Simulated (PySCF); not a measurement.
## Run report: GeF4, frequency calculation

The run: frequency calculation of GeF4 (tetrafluorogermane). Method and program: B97-2/def2-SVP displacements along normal modes, gas phase (PySCF 2.14.0).

The input sets isotopic masses.

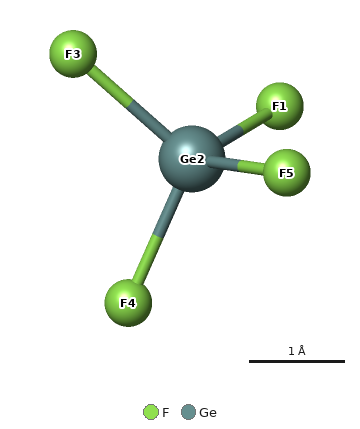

Fig. 1: The structure (ball-and-stick view, seen at a tilt; atoms are numbered from 1 in the order of the input). Sticks mark near contacts. Bond lengths as drawn: F–Ge 1.70 Å.

## The input
```
{"job": {"xc": "B97-2", "basis": "def2-SVP", "grid": 2, "temperatures": [100, 298.15], "j": false, "kind": "vib", "mass_numbers": [19, 74, 19, 19, 19]}, "charge": 0, "multiplicity": 1}
F     -0.843969     1.453881    -0.262448
Ge     0.006474     0.001983    -0.013962
F     -0.974701    -1.315976    -0.452596
F      1.414636    -0.000873    -0.967490
F      0.432048    -0.127605     1.627756
```

The first line tells a small driver script what to run in PySCF; the rest is the geometry in Å.

Hardware: 1 CPU thread, shared host.

Launch command:
```bash
OMP_NUM_THREADS=1 python <driver script> task.json out
```

## The program's output
```
mode    cm-1    km/mol   phi_rrr   E(+)/cm-1  E(-)/cm-1
  1    196.93     0.02      19.6      36.19      34.77
  2    198.40     0.16       3.6      35.86      35.60
  3    263.80    46.84      -4.7      47.39      47.73
  4    268.01    46.85       0.5      48.27      48.24
  5    269.19    46.85      -0.9      48.41      48.48
  6    715.08     0.01     -99.9     125.17     132.36
  7    796.03    91.83      12.8     143.89     142.98
  8    797.42    91.96     -63.5     141.37     145.91
  9    797.47    91.80     125.7     148.20     139.18
```

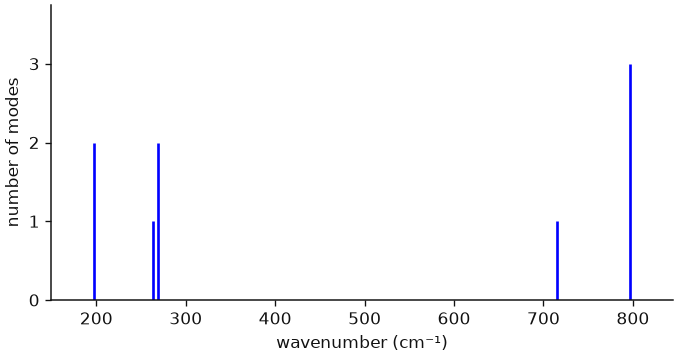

Fig. 2: Harmonic vibrational wavenumbers from the force constants; neighbouring modes closer than 3 cm⁻¹ are counted in one stick. 9 modes from 197 to 797 cm⁻¹, none imaginary.

## Key numbers

| quantity | value |
| --- | --- |
| outcome | converged |
| wavenumbers, lowest and highest | 197 and 797 cm⁻¹ |
| wall time | 2.7 min |
| peak memory | 0.47 GiB |

Hardware: one thread of Intel Xeon Platinum 8259CL. The machine was shared with other jobs.
